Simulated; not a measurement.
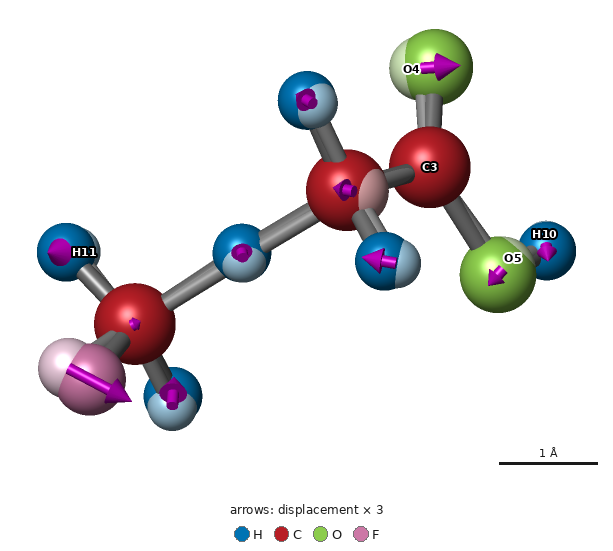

A saddle-point search of C3H6FO2 (multiplicity 2) (coarse preliminary run). The starting structure is drawn faded, the final one solid; purple arrows show the displacements, 3 times their true length. The two geometries are superimposed by the best rigid fit.

Style: ball-and-stick. Shown from a free direction.

The reaction that was planned forms H1–C6 and breaks H1–C2 (atoms numbered from 1 in input order).

Level of theory: UKS PBE0-D4/def2-SVP.

**Which element moves most?**

Fluorine: up to 0.25 Å, against 0.18 Å for hydrogen.

**What happened in the run?**

The atom that moves furthest after the best rigid fit is the F atom (0.25 Å). Largest moves by element: F 0.25 Å, H 0.18 Å, O 0.14 Å, C 0.09 Å. Among the contacts that change: C–H 1.397 → 1.334 Å, C–H 1.394 → 1.358 Å. Among the angles between lasting bonds that change: C–H–C 178.6° → 173.9°. The search converged after 22 steps with a largest force component of 0.0041 eV/Å and a curvature of −14.46 eV/Å² along the mode that it followed.

Cost: the run behind this (12 atoms in its input) took 12 min (wall time) on one NVIDIA H100 GPU, with 2 threads (processor not recorded). The GPU was shared, and the program was a development build.
